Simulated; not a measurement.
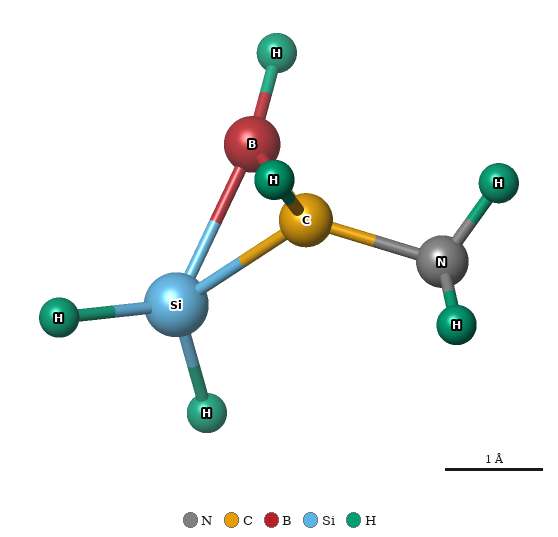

**Figure 1.** The structure as given in the input (ball-and-stick view, seen at a tilt).

Nudged elastic band, with input and output: CH₆BNSi

- system: CH₆BNSi, SMILES NC1B[SiH2]1
- method: RHF/STO-3G

It belongs to a series of runs on one base structure; here: band between the two ends.

Input:
```yaml
crystal:
  periodic: [false, false, false]
  atoms:
    - { symbol: "N", position_ang: [-0.495764, 1.505429, 0.069383] }
    - { symbol: C, position_ang: [0.258723, 0.248924, 0.301375] }
    - { symbol: B, position_ang: [-0.552691, -1.032391, 0.732226] }
    - { symbol: Si, position_ang: [0.328478, -1.136003, -0.921813] }
    - { symbol: H, position_ang: [0.141866, 2.179548, -0.387784] }
    - { symbol: H, position_ang: [-0.697057, 1.932577, 0.99006] }
    - { symbol: H, position_ang: [1.186299, 0.37259, 0.860832] }
    - { symbol: H, position_ang: [-1.291379, -1.345088, 1.563062] }
    - { symbol: H, position_ang: [-0.399034, -1.03192, -2.137245] }
    - { symbol: H, position_ang: [1.603658, -1.744867, -1.067196] }
basis:
  gaussian: { orbitals: STO-3G }
hamiltonian:
  xc: hf
neb:
  order_check: false
  images: 5
  f_tol: 0.05
  max_iterations: 60
  final_atoms:
    - { symbol: "N", position_ang: [-0.21439763, 1.63826523, 0.48876681] }
    - { symbol: C, position_ang: [0.318467, 0.25535133, 0.40372208] }
    - { symbol: B, position_ang: [-0.47712665, -1.01789234, 0.82401702] }
    - { symbol: Si, position_ang: [0.29032917, -1.07857981, -0.8918676] }
    - { symbol: H, position_ang: [0.3125081, 2.22357513, -0.18308464] }
    - { symbol: H, position_ang: [-1.17853129, 1.63730417, 0.11611827] }
    - { symbol: H, position_ang: [1.30763245, 0.2232092, 0.85918976] }
    - { symbol: H, position_ang: [-1.27394016, -1.32132076, 1.60309832] }
    - { symbol: H, position_ang: [-0.56425661, -0.97845016, -2.02339621] }
    - { symbol: H, position_ang: [1.56241461, -1.63266298, -1.19366381] }
  initial_path:
    images:
      - { positions_ang: [[-0.495764, 1.505429, 0.069383], [0.258723, 0.248924, 0.301375], [-0.552691, -1.032391, 0.732226], [0.328478, -1.136003, -0.921813], [0.141866, 2.179548, -0.387784], [-0.697057, 1.932577, 0.99006], [1.186299, 0.37259, 0.860832], [-1.291379, -1.345088, 1.563062], [-0.399034, -1.03192, -2.137245], [1.603658, -1.744867, -1.067196]] }
      - { positions_ang: [[-0.41967995, 1.48679048, 0.09294182], [0.30948525, 0.25426107, 0.33500019], [-0.56220887, -0.9943987, 0.74387806], [0.39708886, -1.03228034, -0.94843943], [0.10316349, 2.09958623, -0.50918411], [-0.79990542, 1.8624305, 0.9513932], [1.24474857, 0.3719026, 0.91437104], [-1.27959937, -1.37662303, 1.54819428], [-0.45166505, -0.91044654, -2.09212778], [1.54167148, -1.81242328, -1.03312727]] }
      - { positions_ang: [[-0.3435959, 1.46815197, 0.11650064], [0.36024749, 0.25959814, 0.36862538], [-0.57172674, -0.95640639, 0.75553012], [0.46569973, -0.92855769, -0.97506586], [0.06446098, 2.01962447, -0.63058422], [-0.90275383, 1.792284, 0.91272641], [1.30319815, 0.3712152, 0.96791007], [-1.26781975, -1.40815805, 1.53332657], [-0.5042961, -0.78897309, -2.04701056], [1.47968496, -1.87997955, -0.99905854]] }
      - { positions_ang: [[-0.26751184, 1.44951345, 0.14005946], [0.41100974, 0.26493521, 0.40225057], [-0.5812446, -0.91841409, 0.76718217], [0.53431059, -0.82483503, -1.00169229], [0.02575847, 1.9396627, -0.75198432], [-1.00560225, 1.72213749, 0.87405961], [1.36164772, 0.3705278, 1.02144911], [-1.25604012, -1.43969308, 1.51845885], [-0.55692715, -0.66749963, -2.00189334], [1.41769844, -1.94753583, -0.96498982]] }
      - { positions_ang: [[-0.24980711, 1.51243071, 0.25629524], [0.38016216, 0.26174058, 0.40274107], [-0.54653862, -0.95157351, 0.78612712], [0.45298345, -0.90941662, -0.96508406], [0.12134168, 2.03430018, -0.5623511], [-1.06324526, 1.69385972, 0.6214125], [1.34364263, 0.3214216, 0.96736266], [-1.2620068, -1.40023564, 1.54667201], [-0.5593703, -0.77114981, -2.00906096], [1.46593716, -1.84257822, -1.04121448]] }
      - { positions_ang: [[-0.23210237, 1.57534797, 0.37253102], [0.34931458, 0.25854596, 0.40323158], [-0.51183263, -0.98473292, 0.80507207], [0.37165631, -0.99399822, -0.92847583], [0.21692489, 2.12893765, -0.37271787], [-1.12088827, 1.66558194, 0.36876538], [1.32563754, 0.2723154, 0.91327621], [-1.26797348, -1.3607782, 1.57488516], [-0.56181346, -0.87479999, -2.01622859], [1.51417588, -1.7376206, -1.11743915]] }
      - { positions_ang: [[-0.21439763, 1.63826523, 0.48876681], [0.318467, 0.25535133, 0.40372208], [-0.47712665, -1.01789234, 0.82401702], [0.29032917, -1.07857981, -0.8918676], [0.3125081, 2.22357513, -0.18308464], [-1.17853129, 1.63730417, 0.11611827], [1.30763245, 0.2232092, 0.85918976], [-1.27394016, -1.32132076, 1.60309832], [-0.56425661, -0.97845016, -2.02339621], [1.56241461, -1.63266298, -1.19366381]] }
```

Launched with:
```bash
dft run input.yaml --threads 1 --pin off --max-ram 2048MiB --backend cpu --events-out ev --progress --plain --runs-dir out
```

The program's output:
```
Engine: dft, aarch64-unknown-linux-gnu
Functional definition: HF
  exchange = exact_x
  correlation = 0
425 factors; integrals over basis functions are off by at most 1.3e-5 eV
mean field evaluation 1: about -11005.8048 eV, gradient 1.7e1 eV
mean field evaluation 2: about -11005.9106 eV, gradient 1.7e1 eV
mean field evaluation 4: about -11007.0910 eV, gradient 1.2e0 eV
mean field evaluation 8: about -11007.0996 eV, gradient 1.3e-2 eV
mean field -11007.09959749 eV, -404.5034493276 hartree, gradient 4.9e-5 eV, S^2 0.000000; 0 other end points of the search recorded, 0 dependent functions left out
the calculation of the forces begins
reference -11007.09959749 eV, -404.5034493276 hartree; 19, 19 occupied and 11, 11 virtual orbitals, 425 factors
425 factors; integrals over basis functions are off by at most 2.8e-5 eV
mean field evaluation 16: about -11007.0032 eV, gradient 7.8e-2 eV
mean field -11007.00278129 eV, -404.4998913980 hartree, gradient 3.9e-5 eV, S^2 0.000000; 0 other end points of the search recorded, 0 dependent functions left out
[... from here on the field's lines of each further geometry are left out, up to the last ...]
NEB iter   1: max|band force component| = 1.150e1 eV/Å  barrier→ = 2.5176 eV  barrier← = 2.4207 eV  Δτ_max = 0.2000 Å  (205 SCF iters)
NEB iter   2: max|band force component| = 1.458e0 eV/Å  barrier→ = 0.7228 eV  barrier← = 0.6260 eV  Δτ_max = 0.1918 Å  (160 SCF iters)
NEB iter   3: max|band force component| = 1.763e0 eV/Å  barrier→ = 0.5088 eV  barrier← = 0.4120 eV  Δτ_max = 0.0988 Å  (155 SCF iters)
NEB iter   4: max|band force component| = 6.991e-1 eV/Å  barrier→ = 0.4028 eV  barrier← = 0.3060 eV  CI = image 3  Δτ_max = 0.1222 Å  (146 SCF iters)
NEB iter   5: max|band force component| = 4.296e-1 eV/Å  barrier→ = 0.5033 eV  barrier← = 0.4065 eV  CI = image 3  Δτ_max = 0.0544 Å  (140 SCF iters)
NEB iter   6: max|band force component| = 1.400e-1 eV/Å  barrier→ = 0.4944 eV  barrier← = 0.3976 eV  CI = image 3  Δτ_max = 0.0811 Å  (128 SCF iters)
NEB iter   7: max|band force component| = 2.662e-1 eV/Å  barrier→ = 0.4860 eV  barrier← = 0.3892 eV  CI = image 3  Δτ_max = 0.0407 Å  (132 SCF iters)
NEB iter   8: max|band force component| = 1.947e-1 eV/Å  barrier→ = 0.4773 eV  barrier← = 0.3805 eV  CI = image 3  Δτ_max = 0.0407 Å  (130 SCF iters)
NEB iter   9: max|band force component| = 1.398e-1 eV/Å  barrier→ = 0.4714 eV  barrier← = 0.3746 eV  CI = image 3  Δτ_max = 0.0698 Å  (132 SCF iters)
NEB iter  10: max|band force component| = 1.052e-1 eV/Å  barrier→ = 0.4635 eV  barrier← = 0.3667 eV  CI = image 3  Δτ_max = 0.0510 Å  (132 SCF iters)
NEB iter  11: max|band force component| = 8.614e-2 eV/Å  barrier→ = 0.4592 eV  barrier← = 0.3624 eV  CI = image 3  Δτ_max = 0.0476 Å  (130 SCF iters)
NEB iter  12: max|band force component| = 7.448e-2 eV/Å  barrier→ = 0.4564 eV  barrier← = 0.3596 eV  CI = image 3  Δτ_max = 0.0443 Å  (130 SCF iters)
NEB iter  13: max|band force component| = 6.862e-2 eV/Å  barrier→ = 0.4547 eV  barrier← = 0.3579 eV  CI = image 3  Δτ_max = 0.0425 Å  (129 SCF iters)
NEB iter  14: max|band force component| = 1.285e-1 eV/Å  barrier→ = 0.4537 eV  barrier← = 0.3569 eV  CI = image 3  Δτ_max = 0.0213 Å  (130 SCF iters)
NEB iter  15: max|band force component| = 4.846e-2 eV/Å  barrier→ = 0.4531 eV  barrier← = 0.3563 eV  CI = image 3  Δτ_max = 0.0230 Å  (131 SCF iters)
NEB iter  16: max|band force component| = 1.046e-1 eV/Å  barrier→ = 0.4528 eV  barrier← = 0.3560 eV  CI = image 3  Δτ_max = 0.0426 Å  (25 SCF iters)
the calculation of the forces begins
reference -11006.98973964 eV, -404.4994121261 hartree; 19, 19 occupied and 11, 11 virtual orbitals, 425 factors
425 factors; integrals over basis functions are off by at most 1.9e-5 eV
mean field -11006.64698312 eV, -404.4868160565 hartree, gradient 2.4e-5 eV, S^2 0.000000; 1 other end points of the search recorded, 0 dependent functions left out
the calculation of the forces begins
reference -11006.64698312 eV, -404.4868160565 hartree; 19, 19 occupied and 11, 11 virtual orbitals, 425 factors
NEB iter  17: max|band force component| = 2.884e-2 eV/Å  barrier→ = 0.4526 eV  barrier← = 0.3558 eV  CI = image 3  Δτ_max = 0.0000 Å  (375 SCF iters)
```

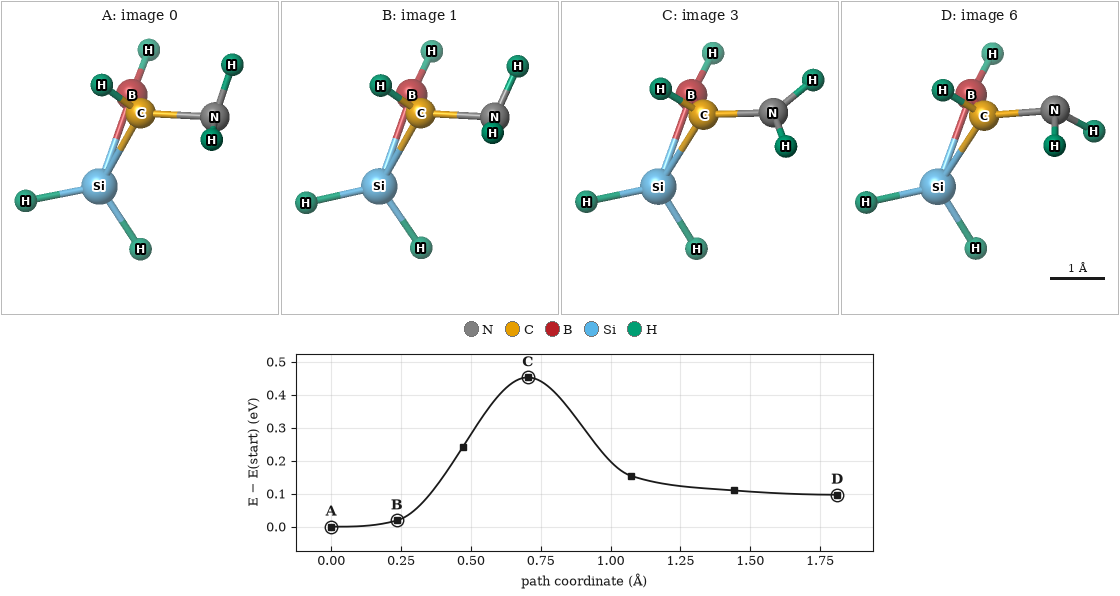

**Figure 2.** Images of the last band (counted from 0; ball-and-stick, seen at a tilt) above the energy along the path; the line is a cubic interpolation that uses the forces. The highest image is number 3, 0.453 eV above the start and 0.356 eV above the end (the climbing image); the end lies 0.097 eV above the start. The path is 1.81 Å long. The band converged in 17 iterations.

```
Total energy: -11006.64698312 eV, -404.4868160565 hartree
Atom 0 at    -0.249830     1.578519     0.251362 Å, force     0.000082    -0.003891     0.002034 eV/Å
Atom 1 at     0.319779     0.256323     0.325212 Å, force    -0.005485     0.001053     0.007700 eV/Å
Atom 2 at    -0.501013    -1.001851     0.762776 Å, force     0.001154    -0.001228    -0.002049 eV/Å
Atom 3 at     0.337879    -1.138091    -0.908994 Å, force     0.001809    -0.004164     0.005819 eV/Å
Atom 4 at     0.086420     2.259330    -0.417170 Å, force     0.000757     0.002706     0.002735 eV/Å
Atom 5 at    -1.043561     1.843980     0.818691 Å, force    -0.001334     0.002463    -0.002692 eV/Å
Atom 6 at     1.291276     0.220553     0.831280 Å, force     0.002311     0.001211    -0.011996 eV/Å
Atom 7 at    -1.317373    -1.258138     1.538473 Å, force    -0.000691     0.000664    -0.000625 eV/Å
Atom 8 at    -0.460866    -1.100501    -2.083617 Å, force     0.001722     0.002875    -0.000902 eV/Å
Atom 9 at     1.620388    -1.711326    -1.115111 Å, force    -0.000325    -0.001688    -0.000025 eV/Å
Dipole moment:     0.018965    -0.095428    -0.104612 e Å
this run last wrote the band of iteration 17 to [file]; this run last wrote the band within `neb.f_tol` of iteration 15 to [file]
```

The last band as extended XYZ (Å, eV, eV/Å):
```
10
Properties=species:S:1:pos:R:3:forces:R:3 image=0 energy=-11007.09960
N    -0.4958    1.5054    0.0694    0.0019   0.0050  -0.0010
C     0.2587    0.2489    0.3014   -0.0026   0.0053   0.0024
B    -0.5527   -1.0324    0.7322    0.0010   0.0001   0.0041
Si    0.3285   -1.1360   -0.9218    0.0051  -0.0030  -0.0045
H     0.1419    2.1795   -0.3878   -0.0012  -0.0042   0.0031
H    -0.6971    1.9326    0.9901   -0.0013  -0.0016  -0.0029
H     1.1863    0.3726    0.8608   -0.0013  -0.0031  -0.0014
H    -1.2914   -1.3451    1.5631    0.0006   0.0012  -0.0033
H    -0.3990   -1.0319   -2.1372   -0.0007   0.0006   0.0053
H     1.6037   -1.7449   -1.0672   -0.0014  -0.0004  -0.0018
10
Properties=species:S:1:pos:R:3:forces:R:3 image=1 energy=-11007.08082
N    -0.4609    1.5086    0.0499   -0.1320  -0.0246  -0.0914
C     0.2849    0.2524    0.2929   -0.0324   0.0128  -0.0446
B    -0.5268   -1.0168    0.7435   -0.0373  -0.0086  -0.0257
Si    0.3377   -1.1489   -0.9161   -0.0001  -0.0073  -0.0051
H     0.1893    2.2344   -0.2921    0.0523  -0.0524   0.0704
H    -0.8324    1.8719    0.9427    0.1703   0.0076   0.0684
H     1.2265    0.3489    0.8373   -0.0821   0.1307  -0.0074
H    -1.3085   -1.2843    1.5501    0.0263  -0.0345   0.0253
H    -0.4401   -1.0737   -2.1024    0.0295   0.0029  -0.0164
H     1.6134   -1.7436   -1.1029    0.0056  -0.0264   0.0265
10
Properties=species:S:1:pos:R:3:forces:R:3 image=2 energy=-11006.85933
N    -0.3686    1.5227    0.1260   -0.7541  -0.3358  -0.7952
C     0.3167    0.2529    0.3200    0.0073  -0.0268  -0.0413
B    -0.5094   -1.0078    0.7563   -0.0354  -0.0289  -0.0235
Si    0.3393   -1.1410   -0.9099    0.0210  -0.0248   0.0124
H     0.1438    2.2657   -0.3483    0.3011   0.0355   0.3910
H    -0.9598    1.8645    0.8830    0.4741   0.1177   0.3549
H     1.2799    0.2610    0.8401   -0.0806   0.3011   0.0390
H    -1.3209   -1.2616    1.5374    0.0198  -0.0181   0.0319
H    -0.4557   -1.0857   -2.0868    0.0347   0.0309   0.0083
H     1.6178   -1.7219   -1.1148    0.0121  -0.0507   0.0223
10
Properties=species:S:1:pos:R:3:forces:R:3 image=3 energy=-11006.64698
N    -0.2498    1.5785    0.2514    0.0001  -0.0039   0.0020
C     0.3198    0.2563    0.3252   -0.0055   0.0011   0.0077
B    -0.5010   -1.0019    0.7628    0.0012  -0.0012  -0.0020
Si    0.3379   -1.1381   -0.9090    0.0018  -0.0042   0.0058
H     0.0864    2.2593   -0.4172    0.0008   0.0027   0.0027
H    -1.0436    1.8440    0.8187   -0.0013   0.0025  -0.0027
H     1.2913    0.2206    0.8313    0.0023   0.0012  -0.0120
H    -1.3174   -1.2581    1.5385   -0.0007   0.0007  -0.0006
H    -0.4609   -1.1005   -2.0836    0.0017   0.0029  -0.0009
H     1.6204   -1.7113   -1.1151   -0.0003  -0.0017   0.0000
10
Properties=species:S:1:pos:R:3:forces:R:3 image=4 energy=-11006.94517
N    -0.1030    1.6775    0.4426    0.1550   0.1093   0.2099
C     0.3309    0.2654    0.3593    0.0261   0.0082   0.0286
B    -0.5010   -0.9789    0.7770    0.0019   0.0147   0.0270
Si    0.3228   -1.1065   -0.9039   -0.0252   0.0270   0.0058
H     0.0413    2.1616   -0.4567   -0.0632  -0.1081  -0.0533
H    -1.1098    1.7408    0.6466   -0.0782  -0.1155  -0.1944
H     1.3161    0.1666    0.8196    0.0342  -0.0436  -0.0157
H    -1.3460   -1.2376    1.5203   -0.0157   0.0244  -0.0043
H    -0.4753   -1.0665   -2.0793   -0.0226   0.0337   0.0112
H     1.6069   -1.6735   -1.1226   -0.0125   0.0498  -0.0147
10
Properties=species:S:1:pos:R:3:forces:R:3 image=5 energy=-11006.98974
N    -0.1503    1.6551    0.4857   -0.0078  -0.0041   0.0073
C     0.3395    0.2584    0.3925    0.0039  -0.0039   0.0080
B    -0.4840   -0.9933    0.8063   -0.0019  -0.0016   0.0047
Si    0.3038   -1.0889   -0.8953   -0.0034   0.0031   0.0039
H     0.1892    2.1798   -0.3389    0.0260   0.0044   0.0202
H    -1.1776    1.6537    0.3824   -0.0139  -0.0160  -0.0500
H     1.3348    0.1913    0.8321    0.0066   0.0065  -0.0021
H    -1.3311   -1.2523    1.5473    0.0065  -0.0029   0.0091
H    -0.5242   -1.0103   -2.0480   -0.0120   0.0081   0.0079
H     1.5831   -1.6447   -1.1611   -0.0040   0.0064  -0.0091
10
Properties=species:S:1:pos:R:3:forces:R:3 image=6 energy=-11007.00278
N    -0.2144    1.6383    0.4888   -0.0017  -0.0008   0.0074
C     0.3185    0.2554    0.4037    0.0006  -0.0024  -0.0076
B    -0.4771   -1.0179    0.8240    0.0006   0.0033   0.0045
Si    0.2903   -1.0786   -0.8919    0.0039   0.0080  -0.0024
H     0.3125    2.2236   -0.1831    0.0029  -0.0009  -0.0026
H    -1.1785    1.6373    0.1161   -0.0023  -0.0002  -0.0012
H     1.3076    0.2232    0.8592   -0.0016  -0.0006   0.0010
H    -1.2739   -1.3213    1.6031   -0.0011  -0.0012  -0.0006
H    -0.5643   -0.9785   -2.0234   -0.0006  -0.0025   0.0017
H     1.5624   -1.6327   -1.1937   -0.0007  -0.0027  -0.0001
```

Key numbers:

- outcome: converged
- highest image above the start: 0.453 eV
- highest image above the end: 0.356 eV
- hardware: 1 thread of Arm Neoverse V1, 24 GiB of memory available, shared host
- wall time: 42 s
- peak memory: 0.08 GiB

Whether the highest image is a saddle point, and of what order, was not checked.
